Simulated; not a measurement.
# Molecular dynamics, with input and output: H₃S₂ (part 1 of 3)

H₃S₂, multiplicity 2, computed with UKS B3LYP/def2-mTZVP.

It belongs to a series of runs on one base structure; here: dynamics from the highest image of the converged band. Figures and captions count atoms from 1; the log counts them from 0 in places.

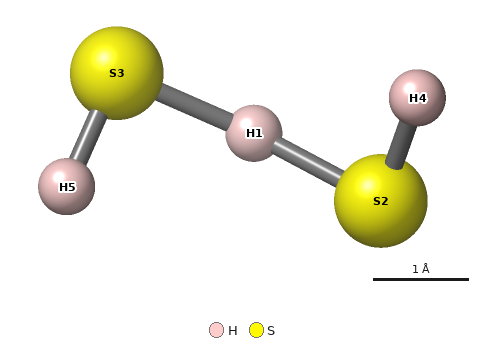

Fig. 1: The structure as given in the input (ball-and-stick view, seen on its broad side; atoms are numbered from 1 in the order of the input). Bond lengths as drawn: H–S 1.35 to 1.60 Å.

## Results in brief

- outcome: finished
- mean temperature over the second half: 620 K
- trajectory: 200 steps, 100 fs
- ensemble: nve
- temperature in the input: 100.0 K
- time step: 0.5 fs
- potential energy (last step): −21719.4921 eV
- mean-field energy (last step): −21719.4921 eV
- ⟨S²⟩ (last step): 0.753
- largest force (length of the vector) (last step): 0.593 eV/Å
- hardware: 2 threads of AMD EPYC (Zen 4), 16 GiB of memory available, shared host
- wall time: 2.4 min (CPU time 4.5 min)
- peak memory: 0.14 GiB

So short a trajectory is not equilibrated.

## Input file
```yaml
crystal:
  periodic: [false, false, false]
  atoms:
    - { symbol: H, position_ang: [0.146884, -0.470072, -0.218957] }
    - { symbol: S, position_ang: [-0.675258, -0.877557, 1.091101] }
    - { symbol: S, position_ang: [0.750577, 0.636446, -1.203388] }
    - { symbol: H, position_ang: [0.255087, -0.347716, 1.92145] }
    - { symbol: H, position_ang: [-0.477291, 1.058899, -1.590206] }
magnetization:
  spin_polarized: true
  initial_magnetization: 1
basis:
  gaussian: { orbitals: def2-mTZVP }
hamiltonian:
  xc: b3lyp
md:
  timestep: 0.5
  n_steps: 200
  ensemble: nve
  temperature: 100.0
  initial_velocities: maxwell_boltzmann
  seed: 7627
```

Command:
```bash
dft run input.yaml --threads 2 --pin off --max-ram 3072MiB --backend cpu --events-out ev --progress --plain --runs-dir out
```

## Log
```
Engine: dft, x86_64-unknown-linux-gnu
Functional definition: B3LYP
  parameter a0 = 0.2
  parameter ax = 0.72
  parameter ac = 0.81
  exchange = (1 - a0 - ax)*slater_x + ax*b88_x + a0*exact_x
  correlation = (1 - ac)*vwn_rpa_c + ac*lyp_c
517 factors; integrals over basis functions are off by at most 5.2e-4 eV
mean field evaluation 1: about -21718.7877 eV, gradient 8.7e0 eV
mean field evaluation 2: about -21718.9988 eV, gradient 7.7e0 eV
mean field evaluation 4: about -21719.2854 eV, gradient 2.6e-1 eV
mean field evaluation 8: about -21719.2881 eV, gradient 5.3e-2 eV
mean field evaluation 16: about -21719.2883 eV, gradient 6.9e-5 eV
mean field -21719.28833345 eV, -798.1691243919 hartree, gradient 3.2e-5 eV, S^2 0.758250; 4 other end points of the search recorded, 0 dependent functions left out
the calculation of the forces begins
reference -21719.28853907 eV, -798.1691319484 hartree; 18, 17 occupied and 35, 36 virtual orbitals, 517 factors
md step     0: t =     0.00 fs  T =   100.0 K  F+E_penalty+E_count = -21719.28833345 eV  E_kin = 0.038778 eV  conserved = -21719.24955545 eV  (51 SCF iters)
these checks for a lower state are left out or cut short: starts, cluster_reference, orbital_swaps, neighbouring_geometries, increment
517 factors; integrals over basis functions are off by at most 5.2e-4 eV
mean field evaluation 32: about -21719.2876 eV, gradient 2.2e-5 eV
mean field -21719.28759268 eV, -798.1690971690 hartree, gradient 2.2e-5 eV, S^2 0.758275; 0 other end points of the search recorded, 0 dependent functions left out
the calculation of the forces begins
reference -21719.28779833 eV, -798.1691047268 hartree; 18, 17 occupied and 35, 36 virtual orbitals, 517 factors
md step     1: t =     0.50 fs  T =    98.1 K  F+E_penalty+E_count = -21719.28759268 eV  E_kin = 0.038047 eV  conserved = -21719.24954530 eV  (30 SCF iters)
[... from here on the SCF iterations and repeated set-up lines of each step are left out, up to the last step ...]
md step     2: t =     1.00 fs  T =    92.9 K  F+E_penalty+E_count = -21719.28552829 eV  E_kin = 0.036011 eV  conserved = -21719.24951748 eV  (30 SCF iters)
md step     3: t =     1.50 fs  T =    85.4 K  F+E_penalty+E_count = -21719.28257829 eV  E_kin = 0.033100 eV  conserved = -21719.24947853 eV  (30 SCF iters)
md step     4: t =     2.00 fs  T =    77.2 K  F+E_penalty+E_count = -21719.27935673 eV  E_kin = 0.029919 eV  conserved = -21719.24943752 eV  (30 SCF iters)
md step     5: t =     2.50 fs  T =    69.9 K  F+E_penalty+E_count = -21719.27650941 eV  E_kin = 0.027105 eV  conserved = -21719.24940413 eV  (30 SCF iters)
md step     6: t =     3.00 fs  T =    64.9 K  F+E_penalty+E_count = -21719.27456174 eV  E_kin = 0.025176 eV  conserved = -21719.24938606 eV  (30 SCF iters)
md step     7: t =     3.50 fs  T =    63.0 K  F+E_penalty+E_count = -21719.27379812 eV  E_kin = 0.024411 eV  conserved = -21719.24938697 eV  (30 SCF iters)
md step     8: t =     4.00 fs  T =    64.0 K  F+E_penalty+E_count = -21719.27420437 eV  E_kin = 0.024799 eV  conserved = -21719.24940554 eV  (30 SCF iters)
md step     9: t =     4.50 fs  T =    67.2 K  F+E_penalty+E_count = -21719.27548802 eV  E_kin = 0.026052 eV  conserved = -21719.24943591 eV  (30 SCF iters)
md step    10: t =     5.00 fs  T =    71.4 K  F+E_penalty+E_count = -21719.27716965 eV  E_kin = 0.027700 eV  conserved = -21719.24946948 eV  (31 SCF iters)
md step    11: t =     5.50 fs  T =    75.4 K  F+E_penalty+E_count = -21719.27871907 eV  E_kin = 0.029222 eV  conserved = -21719.24949695 eV  (31 SCF iters)
md step    12: t =     6.00 fs  T =    77.9 K  F+E_penalty+E_count = -21719.27970173 eV  E_kin = 0.030191 eV  conserved = -21719.24951067 eV  (31 SCF iters)
md step    13: t =     6.50 fs  T =    78.4 K  F+E_penalty+E_count = -21719.27990029 eV  E_kin = 0.030394 eV  conserved = -21719.24950619 eV  (31 SCF iters)
md step    14: t =     7.00 fs  T =    77.1 K  F+E_penalty+E_count = -21719.27938574 eV  E_kin = 0.029903 eV  conserved = -21719.24948309 eV  (31 SCF iters)
md step    15: t =     7.50 fs  T =    75.0 K  F+E_penalty+E_count = -21719.27852395 eV  E_kin = 0.029079 eV  conserved = -21719.24944514 eV  (31 SCF iters)
md step    16: t =     8.00 fs  T =    73.5 K  F+E_penalty+E_count = -21719.27791619 eV  E_kin = 0.028517 eV  conserved = -21719.24939957 eV  (31 SCF iters)
md step    17: t =     8.50 fs  T =    74.6 K  F+E_penalty+E_count = -21719.27828493 eV  E_kin = 0.028929 eV  conserved = -21719.24935574 eV  (31 SCF iters)
md step    18: t =     9.00 fs  T =    80.0 K  F+E_penalty+E_count = -21719.28032733 eV  E_kin = 0.031004 eV  conserved = -21719.24932307 eV  (30 SCF iters)
md step    19: t =     9.50 fs  T =    90.9 K  F+E_penalty+E_count = -21719.28456805 eV  E_kin = 0.035259 eV  conserved = -21719.24930905 eV  (31 SCF iters)
md step    20: t =    10.00 fs  T =   108.1 K  F+E_penalty+E_count = -21719.29124396 eV  E_kin = 0.041926 eV  conserved = -21719.24931763 eV  (33 SCF iters)
md step    21: t =    10.50 fs  T =   131.3 K  F+E_penalty+E_count = -21719.30024558 eV  E_kin = 0.050897 eV  conserved = -21719.24934879 eV  (33 SCF iters)
md step    22: t =    11.00 fs  T =   159.2 K  F+E_penalty+E_count = -21719.31112276 eV  E_kin = 0.061723 eV  conserved = -21719.24939930 eV  (33 SCF iters)
md step    23: t =    11.50 fs  T =   190.0 K  F+E_penalty+E_count = -21719.32314164 eV  E_kin = 0.073677 eV  conserved = -21719.24946464 eV  (33 SCF iters)
md step    24: t =    12.00 fs  T =   221.3 K  F+E_penalty+E_count = -21719.33536577 eV  E_kin = 0.085825 eV  conserved = -21719.24954065 eV  (33 SCF iters)
md step    25: t =    12.50 fs  T =   250.4 K  F+E_penalty+E_count = -21719.34673372 eV  E_kin = 0.097109 eV  conserved = -21719.24962435 eV  (33 SCF iters)
md step    26: t =    13.00 fs  T =   274.4 K  F+E_penalty+E_count = -21719.35611982 eV  E_kin = 0.106407 eV  conserved = -21719.24971283 eV  (34 SCF iters)
md step    27: t =    13.50 fs  T =   290.4 K  F+E_penalty+E_count = -21719.36239240 eV  E_kin = 0.112592 eV  conserved = -21719.24980045 eV  (35 SCF iters)
md step    28: t =    14.00 fs  T =   295.6 K  F+E_penalty+E_count = -21719.36451092 eV  E_kin = 0.114636 eV  conserved = -21719.24987449 eV  (34 SCF iters)
md step    29: t =    14.50 fs  T =   288.3 K  F+E_penalty+E_count = -21719.36171907 eV  E_kin = 0.111806 eV  conserved = -21719.24991334 eV  (34 SCF iters)
md step    30: t =    15.00 fs  T =   268.1 K  F+E_penalty+E_count = -21719.35386122 eV  E_kin = 0.103973 eV  conserved = -21719.24988860 eV  (34 SCF iters)
md step    31: t =    15.50 fs  T =   237.2 K  F+E_penalty+E_count = -21719.34177588 eV  E_kin = 0.091998 eV  conserved = -21719.24977748 eV  (53 SCF iters)
md step    32: t =    16.00 fs  T =   201.2 K  F+E_penalty+E_count = -21719.32758921 eV  E_kin = 0.078008 eV  conserved = -21719.24958105 eV  (35 SCF iters)
md step    33: t =    16.50 fs  T =   168.4 K  F+E_penalty+E_count = -21719.31463830 eV  E_kin = 0.065298 eV  conserved = -21719.24934067 eV  (37 SCF iters)
md step    34: t =    17.00 fs  T =   148.7 K  F+E_penalty+E_count = -21719.30680100 eV  E_kin = 0.057665 eV  conserved = -21719.24913590 eV  (37 SCF iters)
md step    35: t =    17.50 fs  T =   150.2 K  F+E_penalty+E_count = -21719.30728849 eV  E_kin = 0.058235 eV  conserved = -21719.24905342 eV  (30 SCF iters)
md step    36: t =    18.00 fs  T =   175.9 K  F+E_penalty+E_count = -21719.31736400 eV  E_kin = 0.068224 eV  conserved = -21719.24914019 eV  (30 SCF iters)
md step    37: t =    18.50 fs  T =   222.5 K  F+E_penalty+E_count = -21719.33566732 eV  E_kin = 0.086295 eV  conserved = -21719.24937247 eV  (37 SCF iters)
md step    38: t =    19.00 fs  T =   280.9 K  F+E_penalty+E_count = -21719.35858223 eV  E_kin = 0.108916 eV  conserved = -21719.24966671 eV  (37 SCF iters)
md step    39: t =    19.50 fs  T =   339.3 K  F+E_penalty+E_count = -21719.38148929 eV  E_kin = 0.131565 eV  conserved = -21719.24992411 eV  (36 SCF iters)
md step    40: t =    20.00 fs  T =   387.3 K  F+E_penalty+E_count = -21719.40025855 eV  E_kin = 0.150182 eV  conserved = -21719.25007643 eV  (36 SCF iters)
md step    41: t =    20.50 fs  T =   418.3 K  F+E_penalty+E_count = -21719.41230969 eV  E_kin = 0.162204 eV  conserved = -21719.25010587 eV  (33 SCF iters)
md step    42: t =    21.00 fs  T =   430.4 K  F+E_penalty+E_count = -21719.41693065 eV  E_kin = 0.166894 eV  conserved = -21719.25003619 eV  (33 SCF iters)
md step    43: t =    21.50 fs  T =   425.6 K  F+E_penalty+E_count = -21719.41496154 eV  E_kin = 0.165051 eV  conserved = -21719.24991049 eV  (33 SCF iters)
md step    44: t =    22.00 fs  T =   408.5 K  F+E_penalty+E_count = -21719.40816458 eV  E_kin = 0.158394 eV  conserved = -21719.24977078 eV  (34 SCF iters)
md step    45: t =    22.50 fs  T =   384.1 K  F+E_penalty+E_count = -21719.39859106 eV  E_kin = 0.148946 eV  conserved = -21719.24964529 eV  (34 SCF iters)
md step    46: t =    23.00 fs  T =   357.4 K  F+E_penalty+E_count = -21719.38813610 eV  E_kin = 0.138590 eV  conserved = -21719.24954639 eV  (34 SCF iters)
md step    47: t =    23.50 fs  T =   332.3 K  F+E_penalty+E_count = -21719.37833139 eV  E_kin = 0.128858 eV  conserved = -21719.24947324 eV  (35 SCF iters)
md step    48: t =    24.00 fs  T =   311.8 K  F+E_penalty+E_count = -21719.37033682 eV  E_kin = 0.120919 eV  conserved = -21719.24941802 eV  (35 SCF iters)
md step    49: t =    24.50 fs  T =   298.3 K  F+E_penalty+E_count = -21719.36504421 eV  E_kin = 0.115672 eV  conserved = -21719.24937180 eV  (30 SCF iters)
md step    50: t =    25.00 fs  T =   293.7 K  F+E_penalty+E_count = -21719.36320290 eV  E_kin = 0.113873 eV  conserved = -21719.24932942 eV  (31 SCF iters)
md step    51: t =    25.50 fs  T =   299.7 K  F+E_penalty+E_count = -21719.36549325 eV  E_kin = 0.116201 eV  conserved = -21719.24929243 eV  (31 SCF iters)
md step    52: t =    26.00 fs  T =   317.8 K  F+E_penalty+E_count = -21719.37250121 eV  E_kin = 0.123231 eV  conserved = -21719.24927010 eV  (34 SCF iters)
md step    53: t =    26.50 fs  T =   348.9 K  F+E_penalty+E_count = -21719.38457796 eV  E_kin = 0.135299 eV  conserved = -21719.24927860 eV  (34 SCF iters)
md step    54: t =    27.00 fs  T =   392.7 K  F+E_penalty+E_count = -21719.40159960 eV  E_kin = 0.152262 eV  conserved = -21719.24933758 eV  (34 SCF iters)
md step    55: t =    27.50 fs  T =   446.7 K  F+E_penalty+E_count = -21719.42268008 eV  E_kin = 0.173216 eV  conserved = -21719.24946420 eV  (33 SCF iters)
md step    56: t =    28.00 fs  T =   506.1 K  F+E_penalty+E_count = -21719.44593164 eV  E_kin = 0.196267 eV  conserved = -21719.24966418 eV  (35 SCF iters)
md step    57: t =    28.50 fs  T =   563.4 K  F+E_penalty+E_count = -21719.46840929 eV  E_kin = 0.218488 eV  conserved = -21719.24992093 eV  (34 SCF iters)
md step    58: t =    29.00 fs  T =   609.1 K  F+E_penalty+E_count = -21719.48639953 eV  E_kin = 0.236213 eV  conserved = -21719.25018682 eV  (35 SCF iters)
md step    59: t =    29.50 fs  T =   633.9 K  F+E_penalty+E_count = -21719.49617856 eV  E_kin = 0.245797 eV  conserved = -21719.25038120 eV  (36 SCF iters)
md step    60: t =    30.00 fs  T =   631.4 K  F+E_penalty+E_count = -21719.49523531 eV  E_kin = 0.244826 eV  conserved = -21719.25040882 eV  (35 SCF iters)
md step    61: t =    30.50 fs  T =   602.1 K  F+E_penalty+E_count = -21719.48366992 eV  E_kin = 0.233469 eV  conserved = -21719.25020127 eV  (36 SCF iters)
md step    62: t =    31.00 fs  T =   555.3 K  F+E_penalty+E_count = -21719.46512531 eV  E_kin = 0.215350 eV  conserved = -21719.24977532 eV  (51 SCF iters)
md step    63: t =    31.50 fs  T =   508.4 K  F+E_penalty+E_count = -21719.44641572 eV  E_kin = 0.197148 eV  conserved = -21719.24926790 eV  (35 SCF iters)
md step    64: t =    32.00 fs  T =   481.0 K  F+E_penalty+E_count = -21719.43540217 eV  E_kin = 0.186505 eV  conserved = -21719.24889736 eV  (36 SCF iters)
md step    65: t =    32.50 fs  T =   487.1 K  F+E_penalty+E_count = -21719.43774195 eV  E_kin = 0.188897 eV  conserved = -21719.24884531 eV  (35 SCF iters)
md step    66: t =    33.00 fs  T =   528.9 K  F+E_penalty+E_count = -21719.45423444 eV  E_kin = 0.205097 eV  conserved = -21719.24913779 eV  (35 SCF iters)
md step    67: t =    33.50 fs  T =   595.2 K  F+E_penalty+E_count = -21719.48044665 eV  E_kin = 0.230817 eV  conserved = -21719.24963006 eV  (36 SCF iters)
md step    68: t =    34.00 fs  T =   667.2 K  F+E_penalty+E_count = -21719.50883211 eV  E_kin = 0.258724 eV  conserved = -21719.25010796 eV  (35 SCF iters)
md step    69: t =    34.50 fs  T =   725.9 K  F+E_penalty+E_count = -21719.53191386 eV  E_kin = 0.281502 eV  conserved = -21719.25041190 eV  (35 SCF iters)
md step    70: t =    35.00 fs  T =   758.8 K  F+E_penalty+E_count = -21719.54473716 eV  E_kin = 0.294245 eV  conserved = -21719.25049252 eV  (35 SCF iters)
md step    71: t =    35.50 fs  T =   761.6 K  F+E_penalty+E_count = -21719.54572744 eV  E_kin = 0.295339 eV  conserved = -21719.25038872 eV  (35 SCF iters)
md step    72: t =    36.00 fs  T =   737.6 K  F+E_penalty+E_count = -21719.53620705 eV  E_kin = 0.286032 eV  conserved = -21719.25017485 eV  (35 SCF iters)
md step    73: t =    36.50 fs  T =   694.7 K  F+E_penalty+E_count = -21719.51931499 eV  E_kin = 0.269395 eV  conserved = -21719.24992046 eV  (35 SCF iters)
md step    74: t =    37.00 fs  T =   642.8 K  F+E_penalty+E_count = -21719.49894570 eV  E_kin = 0.249273 eV  conserved = -21719.24967267 eV  (35 SCF iters)
md step    75: t =    37.50 fs  T =   591.9 K  F+E_penalty+E_count = -21719.47898840 eV  E_kin = 0.229531 eV  conserved = -21719.24945742 eV  (36 SCF iters)
md step    76: t =    38.00 fs  T =   550.8 K  F+E_penalty+E_count = -21719.46287731 eV  E_kin = 0.213590 eV  conserved = -21719.24928778 eV  (35 SCF iters)
md step    77: t =    38.50 fs  T =   526.5 K  F+E_penalty+E_count = -21719.45334516 eV  E_kin = 0.204173 eV  conserved = -21719.24917189 eV  (36 SCF iters)
md step    78: t =    39.00 fs  T =   523.9 K  F+E_penalty+E_count = -21719.45226123 eV  E_kin = 0.203143 eV  conserved = -21719.24911852 eV  (31 SCF iters)
md step    79: t =    39.50 fs  T =   545.0 K  F+E_penalty+E_count = -21719.46047431 eV  E_kin = 0.211336 eV  conserved = -21719.24913865 eV  (35 SCF iters)
md step    80: t =    40.00 fs  T =   589.0 K  F+E_penalty+E_count = -21719.47763761 eV  E_kin = 0.228394 eV  conserved = -21719.24924342 eV  (35 SCF iters)
md step    81: t =    40.50 fs  T =   651.4 K  F+E_penalty+E_count = -21719.50204798 eV  E_kin = 0.252609 eV  conserved = -21719.24943870 eV  (35 SCF iters)
md step    82: t =    41.00 fs  T =   724.3 K  F+E_penalty+E_count = -21719.53058484 eV  E_kin = 0.280868 eV  conserved = -21719.24971640 eV  (35 SCF iters)
md step    83: t =    41.50 fs  T =   796.4 K  F+E_penalty+E_count = -21719.55887843 eV  E_kin = 0.308834 eV  conserved = -21719.25004447 eV  (35 SCF iters)
md step    84: t =    42.00 fs  T =   854.9 K  F+E_penalty+E_count = -21719.58185515 eV  E_kin = 0.331496 eV  conserved = -21719.25035898 eV  (35 SCF iters)
md step    85: t =    42.50 fs  T =   887.6 K  F+E_penalty+E_count = -21719.59476119 eV  E_kin = 0.344195 eV  conserved = -21719.25056581 eV  (35 SCF iters)
md step    86: t =    43.00 fs  T =   887.2 K  F+E_penalty+E_count = -21719.59460823 eV  E_kin = 0.344045 eV  conserved = -21719.25056311 eV  (35 SCF iters)
```
